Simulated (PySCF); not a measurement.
# C3H7F (1-fluoropropane) at PBE/6-31G(d) (spherical functions)

What is the vertical ionisation energy of C3H7F (1-fluoropropane) at PBE/6-31G* (spherical functions)? Input form: a Python script.

The results are computed with PySCF 2.14.0.

3 further runs of the same task are left out: 1 that didn't finish, 2 set aside as unsound or not needed.

## Step 1: The system as given

The species is C3H7F (11 atoms), meant as a singlet with charge 0. As SMILES, `CCCF`. Geometry: relaxed at PBE0-D4/def2-TZVP. This is one conformer, not always the lowest.

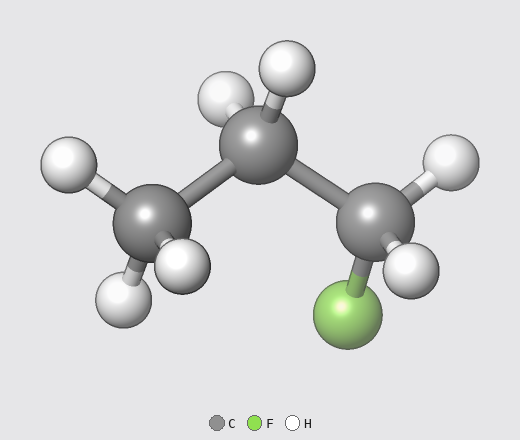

Viewed from a chosen angle; carbon grey, fluorine green, hydrogen white.

## Step 2: The energy at PBE/6-31G(d) (spherical functions)

geometry.xyz reads:

```xyz
11
C3H7F
C     -0.289630     1.245420    -0.153930
C      0.471690    -0.044890    -0.403110
C      0.008430    -1.183980     0.468130
F     -1.317730    -1.489300     0.199580
H     -1.357130     1.107780    -0.334920
H      0.062640     2.044560    -0.809030
H     -0.166470     1.581680     0.879430
H      0.378320    -0.346810    -1.451230
H      1.541500     0.099250    -0.213770
H      0.073180    -0.923890     1.530510
H      0.595200    -2.089830     0.288350
```

job.py reads:

```python
# CCCF
from pyscf import gto, dft

molecule = gto.M(
    atom='geometry.xyz',
    basis='6-31g*',
    max_memory=1860,
    verbose=3,
)

mf = dft.RKS(molecule)
mf.xc = 'pbe'
mf.grids.level = 5
mf.conv_tol = 1e-10
mf.kernel()
if not mf.converged:
    mf = mf.newton().run(mf.mo_coeff, mf.mo_occ)

e_final = mf.e_tot
print(f'total energy: {e_final:.8f} hartree')
```

Run with:

```sh
$ OMP_NUM_THREADS=1 python job.py
```

The log of the run:

```text
converged SCF energy = -218.091668615756
total energy: -218.09166862 hartree
```

Run time: 17 s. Hardware: 1 thread of Arm Neoverse V1, shared host; peak memory 0.36 GiB.

## Step 3: The doublet cation at the same level

run.py reads:

```python
from pyscf import gto, dft

molecule = gto.M(
    atom='''
C     -0.289630     1.245420    -0.153930
C      0.471690    -0.044890    -0.403110
C      0.008430    -1.183980     0.468130
F     -1.317730    -1.489300     0.199580
H     -1.357130     1.107780    -0.334920
H      0.062640     2.044560    -0.809030
H     -0.166470     1.581680     0.879430
H      0.378320    -0.346810    -1.451230
H      1.541500     0.099250    -0.213770
H      0.073180    -0.923890     1.530510
H      0.595200    -2.089830     0.288350
''',
    verbose=3,
    charge=1,
    spin=1,
    basis='6-31g*',
    max_memory=1860,
)

myscf = dft.UKS(molecule)
myscf.xc = 'pbe'
myscf.grids.level = 5
myscf.conv_tol = 1e-10
myscf.kernel()
if not myscf.converged:
    myscf = myscf.newton().run(myscf.mo_coeff, myscf.mo_occ)

e_final = myscf.e_tot
print('Final energy', e_final)
```

Run with:

```sh
$ OMP_NUM_THREADS=1 python run.py
```

The log of the run:

```text
SCF not converged.
SCF energy = -217.694392851148 after 50 cycles  <S^2> = 0.75093915  2S+1 = 2.0009389
converged SCF energy = -217.694392857549  <S^2> = 0.75093912  2S+1 = 2.0009389
Final energy -217.6943928575488
```

Wall time 67 s (1 thread of Arm Neoverse V1, shared host); peak memory 0.7 GiB.

## Step 4: What came out

At PBE/6-31G* (spherical functions):

| quantity | value |
| --- | --- |
| singlet C3H7F: total energy | -218.09167 Eh |
| singlet C3H7F: dipole moment | 1.51 D |
| singlet C3H7F: HOMO energy | -7.11 eV |
| singlet C3H7F: LUMO energy | 1.97 eV |
| singlet C3H7F: HOMO–LUMO gap | 9.08 eV |
| doublet cation: total energy | -217.69439 Eh |
| doublet cation: HOMO energy (highest over α and β) | -14.36 eV |
| doublet cation: LUMO energy (lowest over α and β) | -14.30 eV |
| doublet cation: ⟨S²⟩ | 0.751 |
| vertical ionisation energy (to the doublet cation) | 10.810 eV |

In words: The vertical ionisation energy comes to 10.81 eV (1043 kJ/mol). The negative HOMO energy of the first species, 7.11 eV, lies 3.70 eV below that difference.
